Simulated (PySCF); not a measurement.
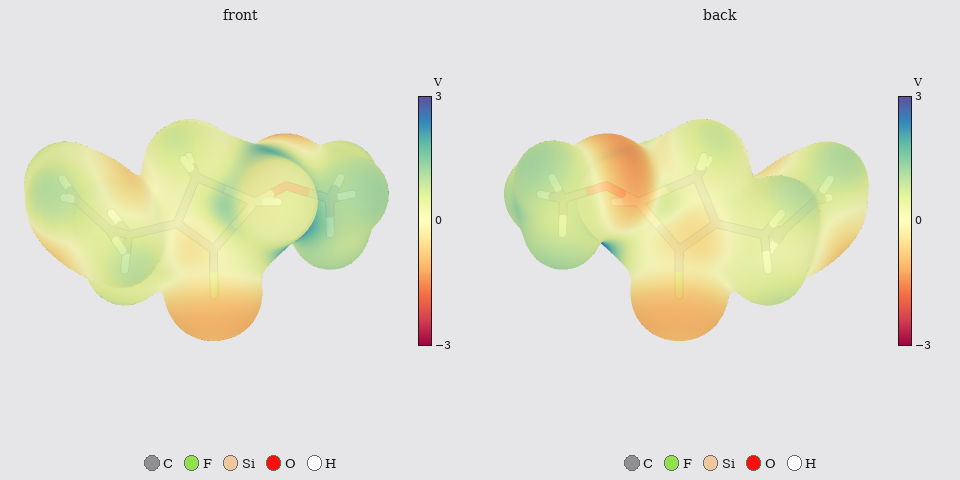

The picture shows: C7H11FOSi. The electrostatic potential painted on the density surface at 0.004 e/bohr³, seen from the front and from behind; red is negative and blue positive.

Geometry: GFN2-xTB.

These are results of PySCF, PBE0/pcSseg-1, SCF density, gas phase, non-relativistic, not measurements.

Input file:

```
{"job": {"kind": "nmr", "xc": "PBE0", "basis": "pcSseg-1"}, "charge": 0, "multiplicity": 1}
C     -3.710254     0.725408     1.252120
C     -2.951144     0.038230     0.420583
C     -1.943954     0.645092    -0.512459
C     -0.580369     0.156645    -0.158669
C      0.205752    -0.761572    -0.730646
F     -0.080024    -1.466862    -1.857036
Si     1.559897    -0.685880     0.591370
O      2.976138     0.025571     0.286917
C      4.175018    -0.531523    -0.172329
C      0.218955     0.600156     1.046411
H     -4.415876     0.245002     1.908660
H     -3.664124     1.800961     1.307642
H     -3.009383    -1.041820     0.384807
H     -2.174849     0.344552    -1.538572
H     -1.980666     1.734614    -0.439029
H      1.697406    -1.893560     1.400149
H      4.491540    -1.355371     0.470473
H      4.933049     0.251533    -0.157355
H      4.059700    -0.905932    -1.191034
H      0.500814     1.649292     0.998210
H     -0.316549     0.442405     1.979533
```

Launched as:

```sh
OMP_NUM_THREADS=1 python probes_run.py task.json out
```

**Describe the electrostatic potential map.**

The most negative region (about −1.4 V, or −32 kcal/mol for a unit charge) lies over O8, the most positive (about +2.4 V, or +55 kcal/mol for a unit charge) over Si7. O8 is a likely acceptor of a hydrogen bond.

The PBE0/pcSseg-1 NMR shielding run behind this (21 atoms in its input) took 70 s on one thread of Arm Neoverse V1, with a peak memory of 1 GiB. The host was shared with other jobs, which can slow a run.
